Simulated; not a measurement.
Input

```
crystal:
  periodic: [false, false, false]
  atoms:
    - { symbol: P, position_ang: [-0.6081, -0.4777, 0.3761] }
    - { symbol: S, position_ang: [0.4107, 1.191, -0.44] }
    - { symbol: H, position_ang: [0.3176, -1.4192, 0.234] }
    - { symbol: H, position_ang: [-1.2683, -0.8141, -0.814] }
    - { symbol: H, position_ang: [1.198, 1.4464, 0.6024] }
basis:
  gaussian: { orbitals: def2-SVPD }
hamiltonian:
  xc: pbe
relax:
  f_tol: 0.02
  max_steps: 50
output:
  orbitals: {}
```

Command:

```sh
dft run input.yaml --threads 1 --pin off --max-ram 2048MiB --backend cpu --events-out ev --progress --plain --runs-dir out
```

The fields are those of the relaxed geometry.

The calculation used RKS PBE/def2-SVPD.

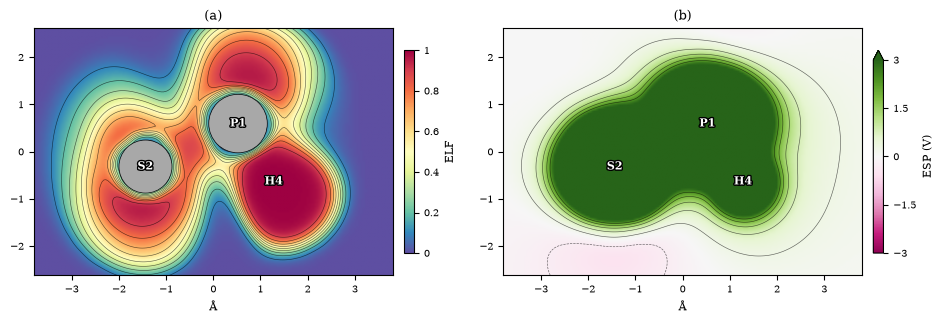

H$_{3}$PS. (a) electron localisation function; (b) electrostatic potential on the plane of atoms S2, P1 and H4. Grey discs cover the atomic cores in the ELF map.

Describe what can be read from this map.

- Atoms in the plane: P, S and H.
- P–S (2.16 Å): the ELF peaks at about 0.90 between the atoms; a shared electron pair.
- P–H (1.44 Å): the ELF climbs to about 1 towards the hydrogen, as it does in any bond to H.
- The ELF also peaks beside S2 and P1, away from the bonds: lone-pair regions.
- Outside the dense part of the molecule the potential is most negative (−0.5 V) near S2.

Run time: the PBE/def2-SVPD relaxation behind this (5 atoms in its input) took 13 s on one thread (processor not recorded). The program was a development build.
